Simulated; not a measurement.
# Si2Ni: relaxing cell and atoms, part 4 of 4

The task, for Si2Ni: 4 runs in a chain (relaxing cell and atoms).

DFT r2SCAN, scalar-relativistic, plane waves, PAW. Earlier steps stand in the parts before.

## Step 5: Relaxing cell and atoms

It takes the final geometry of step 2: the cell is strained.

File input.yaml:

```yaml
crystal:
  lattice:
    - [3.8658819904, 0.0, 0.0]
    - [-1.9329409952, 3.3479520118, 0.0]
    - [0.0, 0.0, 9.2173146274]
  atoms:
    - { symbol: Si, position: [0.6666666667, 0.3333333333, 0.0832816138] }
    - { symbol: Ni, position: [0.0, 0.0, 0.1666666667] }
    - { symbol: Si, position: [0.3333333333, 0.6666666667, 0.2500517196] }
    - { symbol: Si, position: [0.0, 0.0, 0.4166149471] }
    - { symbol: Ni, position: [0.3333333333, 0.6666666667, 0.5] }
    - { symbol: Si, position: [0.6666666667, 0.3333333333, 0.5833850529] }
    - { symbol: Si, position: [0.3333333333, 0.6666666667, 0.7499482804] }
    - { symbol: Ni, position: [0.6666666667, 0.3333333333, 0.8333333333] }
    - { symbol: Si, position: [0.0, 0.0, 0.9167183862] }
scf:
  occupations: { method: methfessel_paxton, width: 0.1 }
output:
  forces: true
  stress: true
  eigenvalues: true
  write_density: true
  write_potential: true
  elf: true
  volumetric_format: npy
kpoints:
  mp_grid: { grid: [18, 18, 6] }
hamiltonian:
  xc: r2scan
relax:
  f_tol: 0.005
  adjacent_minimum: "off"
  cell: { stress_tol: 0.03, fix: [a, b, alpha, beta, gamma] }
```

Command:

```
> dft run input.yaml --threads 4 --pin off --max-ram 10240MiB --backend cpu --events-out ev --progress --plain --runs-dir out
```

What it wrote:

```text
Warning: RAYON_NUM_THREADS=4 ignored (pool sized by the plan → 4); use --threads N
Engine: dft, x86_64-unknown-linux-gnu
Pseudopotentials: kind: paw
Pseudopotential: Si, paw, valence charge 4, recommended cutoff 500 eV (meta_gga), Si.paw
Pseudopotential: Ni, paw, valence charge 18, recommended cutoff 500 eV (meta_gga), Ni.paw
Functional definition: r2SCAN
  parameter k0 = 0.174
  parameter k1 = 0.065
  parameter a1 = 4.9479
  exchange = r2scan_x(k0 = k0, k1 = k1, a1 = a1)
  correlation = r2scan_c
Crystal: 9 atoms, lattice volume = 119.298 Å³
Basis set: ecut = 500 eV, 3003 PW (Γ), exchange–correlation on 120×120×288 points (64 copies of the dense FFT grid, shifted against one another)
Bands: 48, of which v1, the nominal top of the filled ones, is band 39 counted from 1 (38 counted from 0)
Symmetry: 36 space group operations
Space group: R-3m (ITA 166), of the structure as read, at distance tolerance 4.9e-5 Å
k-points: 202 of 1944
Non-local potential: Si, projectors of the file, l = 0: 2, l = 1: 2, l = 2: 2
Non-local potential: Ni, projectors of the file, l = 0: 3, l = 1: 2, l = 2: 3, l = 3: 1
PAW form: soft (Blöchl's): semilocal exchange-correlation on the pseudo side does not see the compensation charge
PAW frozen core: Si, regenerated for the run's functional (the file was generated under x = pbe(κ = 0.804, μ = 0.2195149727645171), c = pbe(β = 0.06672455060314922))
PAW frozen core: Ni, regenerated for the run's functional (the file was generated under x = pbe(κ = 0.804, μ = 0.2195149727645171), c = pbe(β = 0.06672455060314922))
PAW one-centre angular grid: Si, 302 points (default); XC on 160 Gauss nodes
PAW one-centre angular grid: Ni, 590 points (default); XC on 160 Gauss nodes
Initial density: superposition of atomic densities (neutral atoms: chi_scale 0, normalization atom), corrected by the library's trained network
Initial wavefunctions: pseudopotential atomic-orbital guess
Functional: x = r2scan, c = r2scan; τ floored in thin density (d = 2e-4 eV/Å³)
SCF iter   1: F=—  HF=-21373.164872 eV  |F-HF|=—  |Δ(HF+E_count)|=         —  Δρ=1.67e-2  dr2=3.35e-1  dr2_τ=2.05e-1  ethr=1.77e-3  ⟨swp⟩=8.2  Hψ=42865  notcnv=0  defer=5
preconditioner: auto → Kerker (q_TF=auto, 2.542 Å⁻¹)  [metal: Δε(μ)=0.007 eV  Ē_g=7.943 eV  σ=0.100 eV  W_gap=0.06  n_scr=36 (ndim 8)  ℏωp=25.0 eV  f_vac=0.000  D(μ)=2.47/eV (n_scr^D=10)]
SCF iter   2: F=—  HF=-21373.409257 eV  |F-HF|=—  |Δ(HF+E_count)|=   2.44e-1  S|Δr|=    0.00e0  Δρ=2.10e-2  dr2=2.88e-1  dr2_τ=1.95e-3  ethr=4.29e-4  ⟨swp⟩=2.1  Hψ=18084  notcnv=0  defer=550
SCF iter   3: F=—  HF=-21373.370222 eV  |F-HF|=—  |Δ(HF+E_count)|=   3.90e-2  S|Δr|=    0.00e0  Δρ=4.05e-3  dr2=2.48e-2  dr2_τ=1.15e-4  ethr=3.70e-4  ⟨swp⟩=2.0  Hψ=13773  notcnv=0  defer=550
SCF iter   4: F=—  HF=-21373.365980 eV  |F-HF|=—  |Δ(HF+E_count)|=   4.24e-3  S|Δr|=    0.00e0  Δρ=2.25e-3  dr2=3.63e-3  dr2_τ=2.59e-5  ethr=3.18e-5  ⟨swp⟩=2.6  Hψ=15915  notcnv=0  defer=550
SCF iter   5: F=—  HF=-21373.366183 eV  |F-HF|=—  |Δ(HF+E_count)|=   2.04e-4  S|Δr|=    0.00e0  Δρ=1.64e-3  dr2=2.21e-3  dr2_τ=3.72e-5  ethr=4.65e-6  ⟨swp⟩=2.0  Hψ=15458  notcnv=0  defer=550
SCF iter   6: F=—  HF=-21373.365989 eV  |F-HF|=—  |Δ(HF+E_count)|=   1.94e-4  S|Δr|=    0.00e0  Δρ=4.35e-4  dr2=1.29e-4  dr2_τ=6.73e-7  ethr=2.83e-6  ⟨swp⟩=2.0  Hψ=11896  notcnv=0  defer=550
SCF iter   7: F=—  HF=-21373.366009 eV  |F-HF|=—  |Δ(HF+E_count)|=   2.02e-5  S|Δr|=    0.00e0  Δρ=9.18e-5  dr2=1.06e-5  dr2_τ=8.06e-8  ethr=1.65e-7  ⟨swp⟩=2.5  Hψ=14635  notcnv=0  defer=550
SCF iter   8: F=—  HF=-21373.366010 eV  |F-HF|=—  |Δ(HF+E_count)|=   1.13e-7  S|Δr|=    0.00e0  Δρ=4.21e-5  dr2=2.02e-6  dr2_τ=1.68e-8  ethr=1.35e-8  ⟨swp⟩=2.6  Hψ=16887  notcnv=0  defer=550
SCF iter   9: F=-21373.366009 eV  HF=-21373.366009 eV  |F-HF|=9.43e-9  |Δ(HF+E_count)|=   1.32e-7  S|Δr|=    0.00e0  Δρ=6.99e-6  dr2=3.18e-8  dr2_τ=5.34e-10  ethr=1.28e-10  ⟨swp⟩=14.0  Hψ=79309  notcnv=0
the search or the solves at the SCF's close seem to have found levels that the self-consistency loop had missed (the run counts 1). By its estimate they hold under 1e-12 electrons; where the run keeps them, the occupations were computed again with them
SCF 1 converged in 9 iterations: F = -21373.366009 eV  dr2 = 3.18e-8
relax step   1: F+E_penalty+E_count = -21373.36600942 eV  Δ(F+E_penalty+E_count) = +0.000e0 eV  max|allowed force component| = 2.241e-1 eV/Å  Δτ_max = 0.0000 Å  P = -2.610 GPa  Ω = 119.298 Å³  fix = [a, b, alpha, beta, gamma]  reactions: a -5.080, b -5.080 GPa  (9 SCF iters, dr2 threshold 1.00e-7 eV, accepted)
Crystal: 9 atoms, lattice volume = 119.481 Å³
Initial density: handed on by an earlier stage of this run
Initial wavefunctions: those handed on with the density
iter 1 solved again at ethr=4.70e-7 eV; its pass at ethr=3.10e-3 eV (dr2=3.66e-4 eV) is discarded
SCF iter   1: F=—  HF=-21373.374584 eV  |F-HF|=—  |Δ(HF+E_count)|=         —  Δρ=6.22e-4  dr2=3.65e-4  dr2_τ=2.22e-4  ethr=4.70e-7  ⟨swp⟩=2.6  Hψ=44492  notcnv=0  defer=1
preconditioner: auto → Kerker (q_TF=auto, 2.541 Å⁻¹)  [metal: Δε(μ)=0.005 eV  Ē_g=7.853 eV  σ=0.100 eV  W_gap=0.04  n_scr=36 (ndim 8)  ℏωp=25.0 eV  f_vac=0.002  D(μ)=2.66/eV (n_scr^D=22)]
SCF iter   2: F=—  HF=-21373.374819 eV  |F-HF|=—  |Δ(HF+E_count)|=   2.35e-4  S|Δr|=    0.00e0  Δρ=3.99e-4  dr2=1.85e-4  dr2_τ=1.76e-6  ethr=4.68e-7  ⟨swp⟩=2.0  Hψ=15121  notcnv=0
SCF iter   3: F=—  HF=-21373.374840 eV  |F-HF|=—  |Δ(HF+E_count)|=   2.11e-5  S|Δr|=    0.00e0  Δρ=6.77e-4  dr2=3.46e-4  dr2_τ=1.37e-6  ethr=2.37e-7  ⟨swp⟩=2.1  Hψ=14259  notcnv=0
SCF iter   4: F=—  HF=-21373.374797 eV  |F-HF|=—  |Δ(HF+E_count)|=   4.27e-5  S|Δr|=    0.00e0  Δρ=4.88e-5  dr2=3.00e-6  dr2_τ=1.06e-7  ethr=2.37e-7  ⟨swp⟩=2.0  Hψ=13397  notcnv=0
SCF iter   5: F=-21373.374797 eV  HF=-21373.374797 eV  |F-HF|=1.52e-8  |Δ(HF+E_count)|=   3.54e-7  S|Δr|=    0.00e0  Δρ=1.54e-5  dr2=2.69e-7  dr2_τ=4.47e-9  ethr=1.15e-9  ⟨swp⟩=11.5  Hψ=89199  notcnv=0
SCF 2 converged in 5 iterations: F = -21373.374797 eV  dr2 = 2.69e-7
  Residual-converged pass: ⟨swp⟩=1.0  Hψ=10507  notcnv=0  max |occ|·‖R‖ = 7.1e-9 eV (tolerance 1.0e-8 eV)  dr2=2.69e-7  dr2_τ=4.47e-9  dr2_onsite=4.36e-8  max |Δocc| = 2.4e-10
relax step   2: F+E_penalty+E_count = -21373.37479744 eV  Δ(F+E_penalty+E_count) = -8.788e-3 eV  max|allowed force component| = 1.305e-1 eV/Å  Δτ_max = 0.0064 Å  P = -2.896 GPa  Ω = 119.481 Å³  energy of the carried Pulay correction = -6.965e-5 eV  fix = [a, b, alpha, beta, gamma]  reactions: a -4.986, b -4.986 GPa  (5 SCF iters, dr2 threshold 9.00e-7 eV, accepted)
Crystal: 9 atoms, lattice volume = 119.653 Å³
iter 1 solved again at ethr=8.05e-7 eV; its pass at ethr=3.10e-3 eV (dr2=6.28e-4 eV) is discarded
SCF iter   1: F=—  HF=-21373.378963 eV  |F-HF|=—  |Δ(HF+E_count)|=         —  Δρ=8.37e-4  dr2=6.34e-4  dr2_τ=2.72e-4  ethr=8.05e-7  ⟨swp⟩=2.8  Hψ=44937  notcnv=0
preconditioner: auto → Kerker (q_TF=auto, 2.541 Å⁻¹)  [metal: Δε(μ)=0.007 eV  Ē_g=7.842 eV  σ=0.100 eV  W_gap=0.06  n_scr=36 (ndim 8)  ℏωp=24.9 eV  f_vac=0.002  D(μ)=2.75/eV (n_scr^D=24)]
SCF iter   2: F=—  HF=-21373.379331 eV  |F-HF|=—  |Δ(HF+E_count)|=   3.68e-4  S|Δr|=    0.00e0  Δρ=5.07e-4  dr2=2.85e-4  dr2_τ=3.21e-6  ethr=8.05e-7  ⟨swp⟩=2.0  Hψ=15064  notcnv=0
SCF iter   3: F=—  HF=-21373.379414 eV  |F-HF|=—  |Δ(HF+E_count)|=   8.25e-5  S|Δr|=    0.00e0  Δρ=1.04e-3  dr2=8.14e-4  dr2_τ=2.42e-6  ethr=3.65e-7  ⟨swp⟩=2.0  Hψ=15013  notcnv=0  recentre
SCF iter   4: F=—  HF=-21373.379314 eV  |F-HF|=—  |Δ(HF+E_count)|=   9.98e-5  S|Δr|=    0.00e0  Δρ=7.88e-5  dr2=5.46e-6  dr2_τ=2.09e-7  ethr=3.65e-7  ⟨swp⟩=2.0  Hψ=13854  notcnv=0
SCF iter   5: F=-21373.379314 eV  HF=-21373.379314 eV  |F-HF|=6.74e-8  |Δ(HF+E_count)|=   5.97e-7  S|Δr|=    0.00e0  Δρ=2.39e-5  dr2=4.61e-7  dr2_τ=9.03e-9  ethr=1.15e-9  ⟨swp⟩=9.4  Hψ=81742  notcnv=0
SCF 3 converged in 5 iterations: F = -21373.379314 eV  dr2 = 4.61e-7
relax step   3: F+E_penalty+E_count = -21373.37931449 eV  Δ(F+E_penalty+E_count) = -4.517e-3 eV  max|allowed force component| = 4.496e-3 eV/Å  Δτ_max = 0.0096 Å  P = -3.162 GPa  Ω = 119.653 Å³  energy of the carried Pulay correction = -1.348e-4 eV  fix = [a, b, alpha, beta, gamma]  reactions: a -4.788, b -4.788 GPa  (5 SCF iters, dr2 threshold 9.00e-7 eV, accepted)
[... 9 lines left out ...]
relax step   4: F+E_penalty+E_count = -21373.37931547 eV  Δ(F+E_penalty+E_count) = -9.865e-7 eV  max|allowed force component| = 2.268e-5 eV/Å  Δτ_max = 0.0002 Å  P = -3.195 GPa  Ω = 119.678 Å³  energy of the carried Pulay correction = -1.444e-4 eV  fix = [a, b, alpha, beta, gamma]  reactions: a -4.793, b -4.793 GPa  (5 SCF iters, dr2 threshold 1.98e-8 eV, accepted)
Initial wavefunctions: pseudopotential atomic-orbital guess (no wavefunctions were taken with the density)
iter 1 solved again at ethr=3.82e-6 eV; its pass at ethr=3.10e-3 eV (dr2=2.98e-3 eV) is discarded
SCF iter   1: F=—  HF=-21373.379457 eV  |F-HF|=—  |Δ(HF+E_count)|=         —  Δρ=2.34e-5  dr2=3.98e-8  dr2_τ=2.78e-8  ethr=3.82e-6  ⟨swp⟩=3.0  Hψ=63411  notcnv=0
eigensolver tolerance schedule: the retry pair's looser diagonalisation over-reported the residual by 74938.39 of it (diagonalisation noise at an unbounded share of the residual, at the tolerance the schedule requests for it); recorded, not acted on — ethr = c·dr2/N_el stays at c = 1.0e-1
preconditioner: auto → Kerker (q_TF=auto, 2.540 Å⁻¹)  [metal: Δε(μ)=0.007 eV  Ē_g=7.842 eV  σ=0.100 eV  W_gap=0.06  n_scr=36 (ndim 8)  ℏωp=24.9 eV  f_vac=0.002  D(μ)=2.75/eV (n_scr^D=22)]
SCF iter   2: F=—  HF=-21373.379461 eV  |F-HF|=—  |Δ(HF+E_count)|=   3.88e-6  S|Δr|=    0.00e0  Δρ=1.84e-5  dr2=1.74e-7  dr2_τ=2.34e-8  ethr=5.10e-11  ⟨swp⟩=4.0  Hψ=30827  notcnv=0
SCF iter   3: F=—  HF=-21373.379462 eV  |F-HF|=—  |Δ(HF+E_count)|=   7.28e-7  S|Δr|=    0.00e0  Δρ=1.28e-5  dr2=8.65e-8  dr2_τ=7.19e-9  ethr=5.10e-11  ⟨swp⟩=2.0  Hψ=17598  notcnv=0
SCF iter   4: F=—  HF=-21373.379462 eV  |F-HF|=—  |Δ(HF+E_count)|=   2.89e-7  S|Δr|=    0.00e0  Δρ=2.12e-6  dr2=1.78e-9  dr2_τ=8.01e-10  ethr=5.10e-11  ⟨swp⟩=3.0  Hψ=18542  notcnv=0
SCF iter   5: F=—  HF=-21373.379462 eV  |F-HF|=—  |Δ(HF+E_count)|=   1.95e-8  S|Δr|=    0.00e0  Δρ=1.60e-6  dr2=1.97e-9  dr2_τ=1.83e-10  ethr=2.28e-12  ⟨swp⟩=2.0  Hψ=13873  notcnv=0
SCF iter   6: F=—  HF=-21373.379462 eV  |F-HF|=—  |Δ(HF+E_count)|=  7.24e-10  S|Δr|=    0.00e0  Δρ=4.46e-7  dr2=9.52e-11  dr2_τ=1.56e-11  ethr=2.28e-12  ⟨swp⟩=2.0  Hψ=13654  notcnv=0
SCF iter   7: F=—  HF=-21373.379462 eV  |F-HF|=—  |Δ(HF+E_count)|=  8.99e-10  S|Δr|=    0.00e0  Δρ=3.11e-7  dr2=7.30e-11  dr2_τ=1.99e-12  ethr=1.00e-12  ⟨swp⟩=7.4  Hψ=52883  notcnv=0
SCF iter   8: F=-21373.379462 eV  HF=-21373.379462 eV  |F-HF|=0.00e0  |Δ(HF+E_count)|=  1.09e-11  S|Δr|=    0.00e0  Δρ=4.91e-8  dr2=1.35e-12  dr2_τ=1.02e-13  ethr=1.00e-12  ⟨swp⟩=5.0  Hψ=44007  notcnv=0
SCF 5 converged in 8 iterations: F = -21373.379462 eV  dr2 = 1.35e-12
relax step   5: F+E_penalty+E_count = -21373.37946192 eV  Δ(F+E_penalty+E_count) = -1.464e-4 eV  max|allowed force component| = 1.515e-5 eV/Å  Δτ_max = 0.0000 Å  P = -3.194 GPa  Ω = 119.678 Å³  fix = [a, b, alpha, beta, gamma]  reactions: a -4.792, b -4.792 GPa  stress off target by 4.05e-3 GPa on what of the cell is left free  SCF on the basis re-selected at this cell (its energy is not comparable with the rows above)  (8 SCF iters)
basis re-selected at this cell: Δ(F+E_penalty+E_count) = -1.464e-4 eV, ΔP = +0.001 GPa vs the last step (what re-selecting the basis moved, of the pressure what is left beyond the Pulay correction that the steps carried, after the strain that the cell walked since its last selection, with what the two solves' SCF thresholds leave and, on support functions, any second-order correction that the steps lacked; it is no measure of the basis error at this ecutwfc). This SCF's stress stands 4.05e-3 GPa from its target on what of the cell is left free (relax.cell.stress_tol is 3.00e-2 GPa) and its largest allowed force component is 1.51e-5 eV/Å (relax.f_tol is 5.00e-3 eV/Å): within both
SCF converged after 8 iterations
Stability not checked: this state was not tested for a lower state beside it, because cold or Methfessel-Paxton smearing, or corrected tetrahedra, fill the levels in a way that the test cannot read (fill_not_monotonic; see scf.lower_state_search)
Free energy (F): -21373.379462 eV
Harris-Foulkes:  -21373.379462 eV  (|F-HF|=0.00e0)
Internal energy: -21373.378731 eV  (E = F + TS)
E sigma→0 (E₀):  -21373.379279 eV
Entropy (-TS):   -0.000731 eV (-0.081 meV/atom)
Fermi energy:    13.133081 eV
--- Per-component energies (eV) ---
  E_band       = -1120.983941
  E_kinetic    = 1109.088813
  E_local      = -14777.138855  (includes V_loc(G=0)·N_el)
  E_nonlocal   = 2044.727931
  E_hartree    = 6403.468358
  E_xc         = -556.701413
  E_vxc        = -669.405059  (∫ρ·V_xc dr)
  E_paw        = -8037.145461  (= ΣΔE_a)
  E_vpaw       = -1675.698907  (= ΣTr[D̂ρ^β])
  E_aug_tail   = 0.000805  (compensation charges beyond the density's cutoff)
  E_vtau       = 40.504740  (kinetic-family band-sum trace: ∫τ·v_τ [+ j·A + Jᵃ·Aᵃ] dr)
  E_ewald      = -7558.320105
  E_core_change = -1.358804  (= ΣΔE_core)
  E_smearing   = -0.000731  (= −TS)
  E_closure    = 0.000000  (closes the sum)
  Σ components = -21373.379462   (vs F -21373.379462, Δ=0.00e0)
--- Forces (eV/Å), atoms counted from 1 ---
  atom   1  Si     0.00000000    -0.00000000     0.00001515
  atom   2  Ni     0.00000000     0.00000000     0.00000000
  atom   3  Si    -0.00000000     0.00000000    -0.00001515
  atom   4  Si     0.00000000    -0.00000000     0.00001515
  atom   5  Ni     0.00000000     0.00000000    -0.00000000
  atom   6  Si    -0.00000000     0.00000000    -0.00001515
  atom   7  Si     0.00000000    -0.00000000     0.00001515
  atom   8  Ni     0.00000000    -0.00000000     0.00000000
  atom   9  Si    -0.00000000     0.00000000    -0.00001515
  max |Σ_I F_I| component: 3.70e-17 eV/Å
--- Stress (GPa, compression-positive) ---
       -4.792319      -0.000000       0.000000
       -0.000000      -4.792319      -0.000000
        0.000000       0.000000       0.004050
  P = ⅓ Tr σ = -3.1935 GPa (-31.935 kbar)
--- Band table (eV; the first three rows and the last of 202) ---
  k-point 0: bands = ["-95.2199", "-95.2199", "-95.2199", "-54.1381", "-54.1381", "-54.1381", "-54.1381", "-54.1380", "-54.1380", "-54.1299", "-54.1299", "-54.1290", "-1.4264", "0.3059", "0.3059", "4.8853", "4.8853", "7.6419", "7.6419", "7.7477", "8.0105", "8.0105", "8.0105", "8.0105", "9.3997", "9.3997", "9.3997", "9.3997", "9.4204", "9.4204", "9.8374", "9.8374", "12.1572", "12.1572", "12.1572", "12.1572", "13.0271", "14.6210", "14.6210", "14.7701", "14.7701", "15.0173", "15.1099", "15.1099", "15.1099", "15.1099", "15.2580", "15.2580"]
  k-point 1: bands = ["-95.2199", "-95.2199", "-95.2199", "-54.1382", "-54.1382", "-54.1381", "-54.1381", "-54.1380", "-54.1380", "-54.1301", "-54.1297", "-54.1290", "-1.3769", "-0.2120", "0.8998", "4.0740", "5.6618", "7.6519", "7.6576", "7.6576", "7.9415", "7.9415", "8.0555", "8.0555", "9.3418", "9.3418", "9.4102", "9.4102", "9.4948", "9.5012", "9.5012", "10.3434", "11.7720", "11.7720", "12.5936", "12.5936", "13.0307", "14.2733", "14.3897", "14.4443", "14.4443", "14.7896", "14.9381", "14.9381", "15.3600", "15.3600", "15.5876", "15.5876"]
  k-point 2: bands = ["-95.2199", "-95.2199", "-95.2199", "-54.1382", "-54.1382", "-54.1381", "-54.1381", "-54.1380", "-54.1380", "-54.1302", "-54.1295", "-54.1291", "-1.2291", "-0.6438", "1.5407", "3.2890", "6.3571", "7.3742", "7.7032", "7.7032", "7.8574", "7.8574", "8.0781", "8.0781", "9.2980", "9.3307", "9.3307", "9.3835", "9.3835", "9.6104", "9.6104", "11.0231", "11.4895", "11.4895", "12.7031", "13.0503", "13.0503", "13.7239", "13.9779", "13.9779", "14.1156", "14.8393", "14.8393", "14.8896", "15.6768", "15.6768", "15.8298", "15.9683"]
  k-point 201: bands = ["-95.2199", "-95.2199", "-95.2199", "-54.1387", "-54.1387", "-54.1387", "-54.1385", "-54.1385", "-54.1385", "-54.1295", "-54.1295", "-54.1295", "2.9854", "2.9854", "2.9854", "3.3021", "3.3021", "3.3021", "6.7544", "6.7544", "6.7544", "6.7781", "6.7781", "6.7781", "8.8180", "8.8180", "8.8180", "9.3508", "9.3508", "9.3508", "9.5852", "9.5852", "9.5852", "10.0146", "10.0146", "10.0146", "10.6948", "10.6948", "10.6948", "15.0488", "15.0488", "15.0488", "15.4650", "15.4650", "15.4650", "18.8988", "18.8988", "18.8988"]
--- Relaxed structure (4 steps of the walk, 4 accepted, 1 SCFs on fresh bases) ---
  F+E_penalty+E_count = -21373.37946192 eV   max|allowed force component| = 1.515e-5 eV/Å   (the final SCF, on the basis selected at the relaxed cell)
  cell:  # Å, volume = 119.6784 Å³
    - [3.8658819904466792, -1.9547772754809568e-99, 6.855325947854693e-83]
    - [-1.9329409952233396, 3.3479520117595745, 3.188988965835322e-84]
    - [1.6344962492622516e-82, 1.0314735518974624e-82, 9.246725738748658]
  atoms:
    - { symbol: Si, position: [0.6666666666666667, 0.33333333333333337, 0.08503743503666841] }
    - { symbol: Ni, position: [-5.583070184922532e-35, -4.154627663102712e-35, 0.16666666666666663] }
    - { symbol: Si, position: [0.33333333333333337, 0.6666666666666667, 0.24829589829666499] }
    - { symbol: Si, position: [8.944673097262516e-20, 1.7889346194524972e-19, 0.4183707683700017] }
    - { symbol: Ni, position: [0.33333333333333337, 0.6666666666666667, 0.5] }
    - { symbol: Si, position: [0.6666666666666667, 0.33333333333333337, 0.5816292316299982] }
    - { symbol: Si, position: [0.33333333333333337, 0.6666666666666667, 0.751704101703335] }
    - { symbol: Ni, position: [0.6666666666666667, 0.33333333333333337, 0.8333333333333333] }
    - { symbol: Si, position: [-8.944673097262502e-20, -1.788934619452496e-19, 0.9149625649633315] }
```

It took 85 s on 4 threads of AMD EPYC 9R45 (Zen 5), shared host; peak memory 1.6 GiB.

Relaxation path:

```
step  energy from step 1 (eV/cell)  largest force component (eV/Å)  pressure (GPa)  volume (Å³)
   1                        0.0000                          0.2241           -2.61       119.30
   2                       -0.0088                          0.1305           -2.90       119.48
   3                       -0.0133                          0.0045           -3.16       119.65
   4                       -0.0133                          0.0000           -3.19       119.68
   5                       -0.0135                          0.0000           -3.19       119.68
```

Step 1 is the start. Step 5 repeats the geometry before it on a plane-wave basis chosen anew for that cell, so its energy need not be comparable with the rows above.

|  | before | after | change |
| --- | --- | --- | --- |
| a (Å) | 3.866 | 3.866 | 0.0 % |
| b (Å) | 3.866 | 3.866 | 0.0 % |
| c (Å) | 9.217 | 9.247 | +0.3 % |
| volume (Å³/atom) | 13.26 | 13.30 | +0.3 % |
| shortest distance (Å) | 2.304 | 2.327 | +1.0 % |
| space group (0.01 Å) | R-3m | R-3m | same |

Forces and stress were held to the start's 36 operations: a distortion of lower symmetry was not tested.

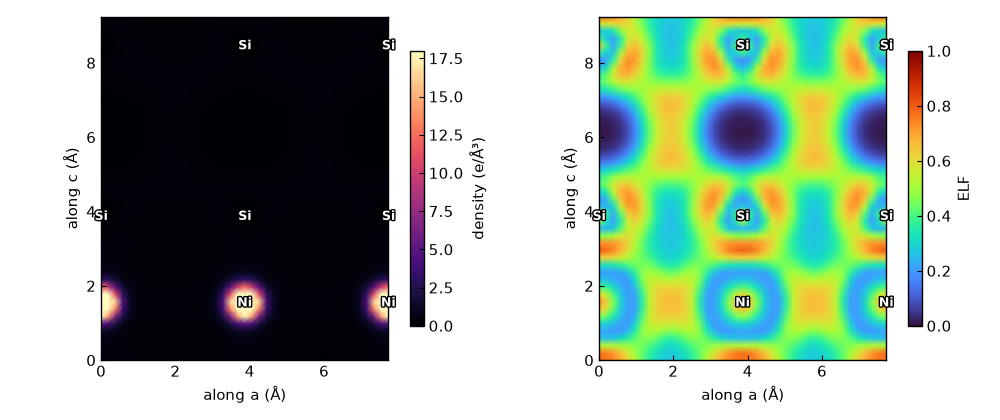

Density (left) and ELF (right) in a lattice plane of the grid's cell (edges 3.87 and 9.25 Å, at 0.000 of the third edge), which holds Ni and Si. Only atoms in the plane are labelled; the density scale stops at 17.99 e/Å³. Both are smooth fields of the valence electrons: close to the nuclei they are not physical.

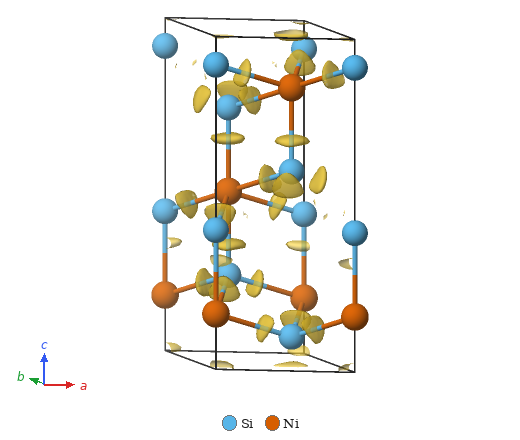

Surface of ELF = 0.73, drawn in one cell.

The highest ELF values outside the cores: 0.79 on the Si–Ni line, 0.9 Å from Si.

## Step 6: The runs side by side

This closing draws on all 4 parts.

```
step  volume (Å³/atom)  pressure (GPa)  energy above the lowest (meV/atom)  gap on the mesh (eV)  time
   2             13.02             0.0                                 0.0                  0.00  75 s
   3             13.12            -1.1                                 0.7                  0.00  59 s
   4             13.21            -2.2                                 2.7                  0.00  78 s
   5             13.30            -3.2                                 6.0                  0.00  85 s
```

```
                           quantity                                                                      value
relaxed cell, step 2 (conventional)  a = 5.386 Å, b = 5.386 Å, c = 5.386 Å, α = 90.00°, β = 90.00°, γ = 90.00°
```

**Reading.** Spin polarisation is off in the runs that give these values; a magnetic solution could lie lower.
